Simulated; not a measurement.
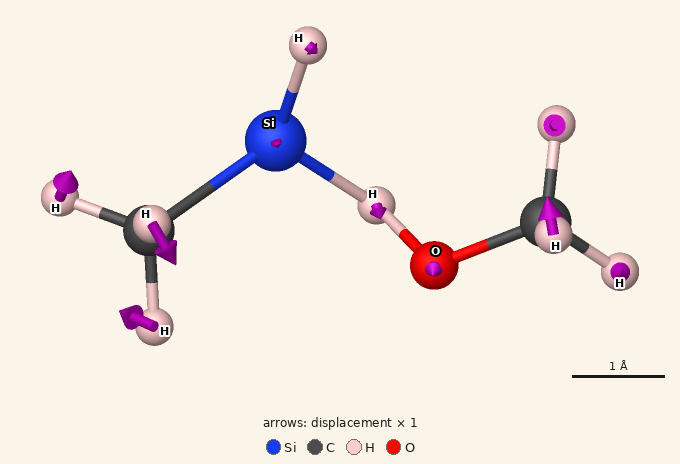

This is a constrained relaxation of C2H8OSi. The starting structure is drawn; purple arrows show the displacements, at their true length. The two geometries are superimposed by the best rigid fit.

Style: ball-and-stick. Shown face on.

The reaction that was planned forms Si1–H3, Si1–O4 and breaks H3–O4 (atoms numbered from 1 in input order).

Computed with RKS PBE0-D4/def2-SVP.

The input:
```yaml
crystal:
  periodic: [false, false, false]
  atoms:
    - {symbol: Si, position_ang: [1.040300, -0.396200, 0.471200]}
    - {symbol: C, position_ang: [1.731200, 1.365400, 0.295400]}
    - {symbol: H, position_ang: [0.396800, -1.149200, -0.736400]}
    - {symbol: O, position_ang: [-0.664800, -0.445300, -0.931300]}
    - {symbol: C, position_ang: [-1.881100, -0.939700, -0.502300]}
    - {symbol: H, position_ang: [0.391200, -0.396900, 1.796400]}
    - {symbol: H, position_ang: [2.777300, 1.394300, 0.592900]}
    - {symbol: H, position_ang: [1.676900, 1.696700, -0.738200]}
    - {symbol: H, position_ang: [1.194400, 2.093500, 0.903900]}
    - {symbol: H, position_ang: [-1.753700, -1.706800, 0.273900]}
    - {symbol: H, position_ang: [-2.486400, -0.128900, -0.082400]}
    - {symbol: H, position_ang: [-2.422100, -1.386900, -1.343200]}
basis:
  gaussian: {orbitals: def2-SVP}
hamiltonian: {xc: pbe0, dispersion: d4}
relax: {f_tol: 0.08, max_steps: 120, escape_saddle: false, constraints: [{distance: [0, 2]}, {distance: [0, 3]}, {distance: [2, 3]}]}
```

**What happened in the run?**

The largest move after the best rigid fit is that of H8, 0.58 Å. Largest moves by element: H 0.58 Å, O 0.18 Å, C 0.09 Å, Si 0.09 Å. Near-neighbour distances that change, for instance: Si1–H6 1.476 → 1.509 Å, O4–C5 1.381 → 1.403 Å, Si1–C2 1.900 → 1.879 Å, C2–H7 1.088 → 1.103 Å. Among the angles between lasting bonds that change: H3–Si1–H6 120.9° → 117.7°, Si1–C2–H9 112.9° → 110.7°. Among other motions, groups turn about Si1–C2 by about 30°. The optimiser took 8 steps.

Run time: the PBE0-D4/def2-SVP run behind this (12 atoms in its input) took 10 s of wall time on 4 threads (processor not recorded). The program was a development build.
